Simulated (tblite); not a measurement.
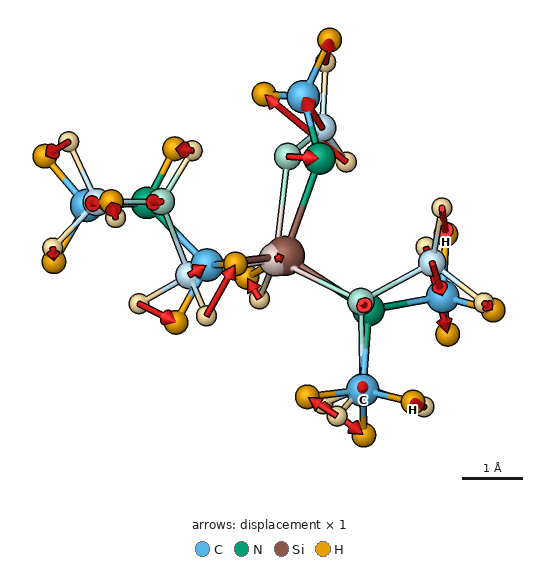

This is a relaxation of C₅H₁₅N₃Si. The starting structure is drawn faded, the final one solid; red arrows show the displacements, at their true length. The two geometries are superimposed by the best rigid fit.

The picture is a ball-and-stick view, seen from a free direction.

Method: GFN2-xTB geometry optimisation, gas phase in tblite 0.8.0. 

Question: Atoms of which element are displaced furthest, and by how much?

Answer: Hydrogen: up to 1.91 Å, against 0.96 Å for carbon.

Question: Describe the change and its energy.

Answer: After 178 geometry steps the energy has fallen by 103.8 kJ/mol. An H atom moves most after the best rigid fit: 1.91 Å. Largest moves by element: H 1.91 Å, C 0.96 Å, N 0.65 Å, Si 0.18 Å. Some distances before and after: C–N 1.402 → 1.449 Å, N–Si 1.763 → 1.719 Å, C–H 1.124 → 1.086 Å, C–Si 1.871 → 1.902 Å. Bond angles that change, for instance: C–N–H 120.9° → 109.4°, C–N–H 119.3° → 108.8°, Si–N–C 111.0° → 121.5°. Groups turn about N–Si by about 60°, C–Si by about 55°, C–N by about 40°. Cost: 3.1 s on 1 thread of Arm Neoverse N1, with other jobs on the host.
